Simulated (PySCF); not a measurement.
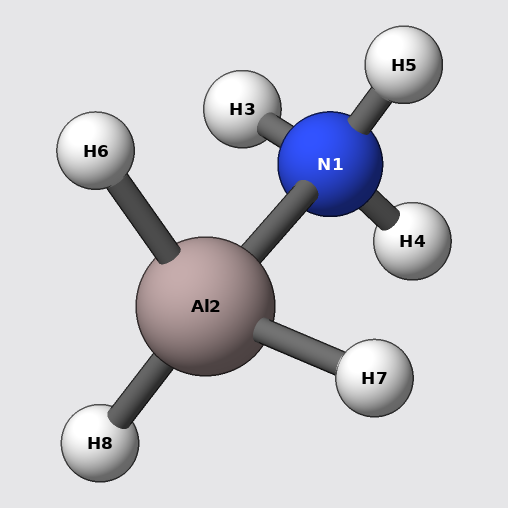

The geometry was computed by an optimisation with PBE0-D3(BJ)/def2-SVP. No frequency run is at hand to confirm it as a minimum. Method: GIAO PBE0/6-31G NMR shielding, non-relativistic, gas phase (PySCF 2.14.0). Principal shieldings σ11 ≤ σ22 ≤ σ33, span Ω = σ33 − σ11, skew κ = 3(σiso − σ22)/Ω.

Give the shielding tensors of the N atoms.

| atom | σ11 | σ22 | σ33 | σiso | Ω | κ |
| --- | --- | --- | --- | --- | --- | --- |
| N1 | 238.6 | 259.5 | 259.6 | 252.5 | 20.9 | −0.99 |

Shieldings and span in ppm.

Cost: the PBE0/6-31G NMR shielding run behind this (8 atoms in its input) took 2.5 s of wall time on one thread of Arm Neoverse N1, with a peak memory of 0.42 GiB. The host was shared, so the time is rough.
